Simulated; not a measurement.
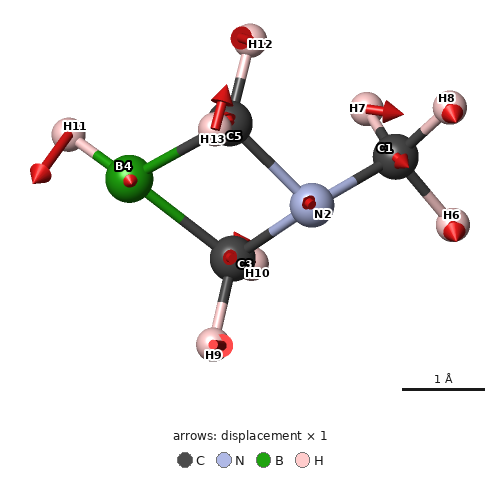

This is a relaxation of C3H8BN (coarse preliminary run). The starting structure is drawn; red arrows show the displacements, at their true length. The two geometries are superimposed by the best rigid fit.

A ball-and-stick model, seen at a tilt.

The start comes from a force field.

These are results of RKS PBE-D4/def2-SVP, not measurements.

Input
```yaml
crystal:
  periodic: [false, false, false]
  atoms:
    - {symbol: C, position_ang: [-1.419500, 0.487000, 0.244700]}
    - {symbol: N, position_ang: [-0.105700, 0.285500, 0.727300]}
    - {symbol: C, position_ang: [0.870400, 0.776600, -0.221800]}
    - {symbol: B, position_ang: [1.534500, -0.667200, -0.605100]}
    - {symbol: C, position_ang: [0.331000, -1.085700, 0.446600]}
    - {symbol: H, position_ang: [-1.694700, 1.633600, 0.289100]}
    - {symbol: H, position_ang: [-1.577000, 0.194400, -0.816000]}
    - {symbol: H, position_ang: [-2.158100, 0.014100, 0.871500]}
    - {symbol: H, position_ang: [1.679300, 1.388100, 0.366300]}
    - {symbol: H, position_ang: [0.497500, 1.320600, -1.067300]}
    - {symbol: H, position_ang: [1.767200, -1.150800, -1.614900]}
    - {symbol: H, position_ang: [-0.432300, -1.728700, 0.034300]}
    - {symbol: H, position_ang: [0.727900, -1.502400, 1.360100]}
basis:
  gaussian: {orbitals: def2-SVP}
hamiltonian: {xc: pbe, dispersion: d4}
relax: {f_tol: 0.03, max_steps: 200}
```

### Describe the change and its energy.

After 9 accepted moves (10 points after the start) the energy has fallen by 137.0 kJ/mol. Largest force component: 4.8 eV/Å at the start, 0.021 eV/Å at the end. The line search rejected the trial step at point 7 of the run, counted from 0. H11 moves most after the best rigid fit: 1.10 Å. By element the largest moves are H 1.10 Å, C 0.25 Å, N 0.19 Å, B 0.16 Å. Near-neighbour distances that change, for instance: B4–C5 1.652 → 1.581 Å, C1–H6 1.180 → 1.110 Å, B4–H11 1.144 → 1.212 Å, C3–H9 1.172 → 1.113 Å. Among the angles between lasting bonds that change: B4–C3–H9 107.3° → 123.9°, B4–C5–H13 111.6° → 123.8°, C5–B4–H11 127.1° → 136.6°. Among other motions, torsion angles change about N2–C5 by about 25°. The run took of the order of 50 core-seconds on a shared host.
